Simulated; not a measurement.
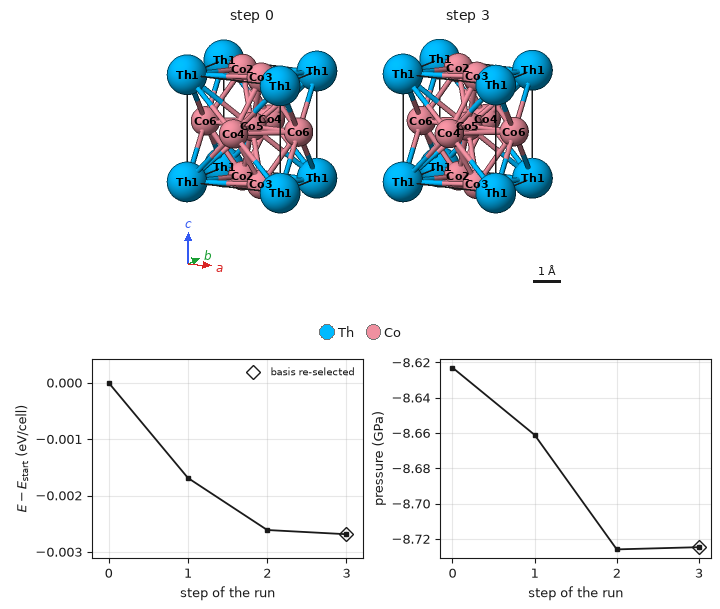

First and last geometry of a relaxation of a crystal of ThCo$_{5}$ (built on the CaCu5 type) (coarse preliminary run), with the history of the run. Style: ball-and-stick. Shown: the cell of the calculation, slightly off an axis.

Case: volume 14.302 Å^3/atom.

All numbers below come from an electronic-structure code, DFT PBEsol, scalar-relativistic, plane waves, PAW.

The input:
```yaml
crystal:
  lattice:
    - [4.9717156386, -1.0e-10, 0.0]
    - [-2.4858578192, 4.3056320435, 0.0]
    - [0.0, 0.0, 4.0085866487]
  atoms:
    - { symbol: Th, position: [0.0, 0.0, 0.0] }
    - { symbol: Co, position: [0.3333333333, 0.6666666667, 0.0], spin: 1.49 }
    - { symbol: Co, position: [0.6666666667, 0.3333333333, 0.0], spin: 1.49 }
    - { symbol: Co, position: [0.5, 0.0, 0.5], spin: 1.65 }
    - { symbol: Co, position: [0.5, 0.5, 0.5], spin: 1.65 }
    - { symbol: Co, position: [0.0, 0.5, 0.5], spin: 1.65 }
basis:
  ecutwfc: 420
  ecutrho_ratio: 4
kpoints:
  mp_grid: { grid: [4, 4, 6] }
hamiltonian:
  xc: pbesol
scf:
  occupations: { method: gaussian, width: 0.05 }
output:
  forces: true
  stress: true
  eigenvalues: true
  populations: true
magnetization:
  spin_polarized: true
relax:
  f_tol: 0.04
  max_steps: 40
  cell: { stress_tol: 0.4, fix: [volume] }
```

Command:
```bash
dft run input.yaml --threads 4 --pin off --max-ram 8192MiB --backend cpu --events-out ev --progress --plain --runs-dir out
```

**Read the history and describe the run.**

It converged. The atoms keep their places relative to the cell (all moves are under 0.005 Å). The drawn cell changes at constant volume: a = b 4.972 → 4.953 Å (−0.4 %), c 4.009 → 4.038 Å (+0.7 %). Near-neighbour distances that change, for instance: Th1–Co2 2.870 → 2.860 Å, Co4–Co5 2.486 → 2.477 Å, Co2–Co4 2.465 → 2.474 Å. The space group stays P6/mmm (No. 191). After 2 accepted moves (3 points after the start) the energy has fallen by 2.7 meV per cell of the calculation. All forces vanish by symmetry, so only the cell relaxes. Pressure: −8.62 GPa at the start and −8.72 GPa at the end. At 1 point the geometry stayed and the basis and grid were re-selected for the new cell (energy shift of 0.1 meV per cell of the calculation at most each time).

```csv
step,"E − E(0), meV/atom","pressure, GPa",note
0,0.00,-8.62,
1,-0.28,-8.66,
2,-0.44,-8.73,
3,-0.45,-8.72,"same geometry, new basis"
```

Time and hardware: a run of the PBEsol fixed-volume relaxation behind this (6 atoms in its input) took 17 s on 4 threads of Arm Neoverse V2, with a peak memory of 0.57 GiB. The host was shared, so the time is rough. The program was a development build.
